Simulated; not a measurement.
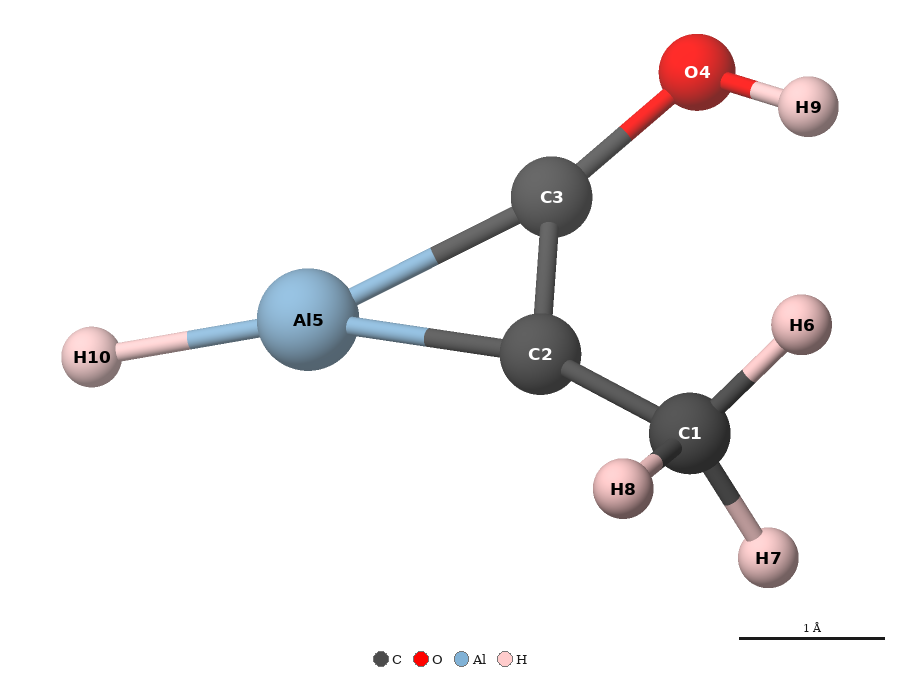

The computed structure is the end point of a PBE-D4/def2-SVP optimisation. No frequency run is at hand to confirm it as a minimum.

Give the bond lengths.

```tsv
bond	length (Å)
C1–C2	1.499
C1–H6	1.115
C1–H7	1.112
C1–H8	1.109
C2–C3	1.397
C2–Al5	1.881
C3–O4	1.346
C3–Al5	1.882
O4–H9	0.983
Al5–H10	1.589
```

Run time: the calculation behind this (10 atoms in its input) needed 20 s on 2 threads of Arm Neoverse V1. The host was shared with other jobs. The program was a development build.
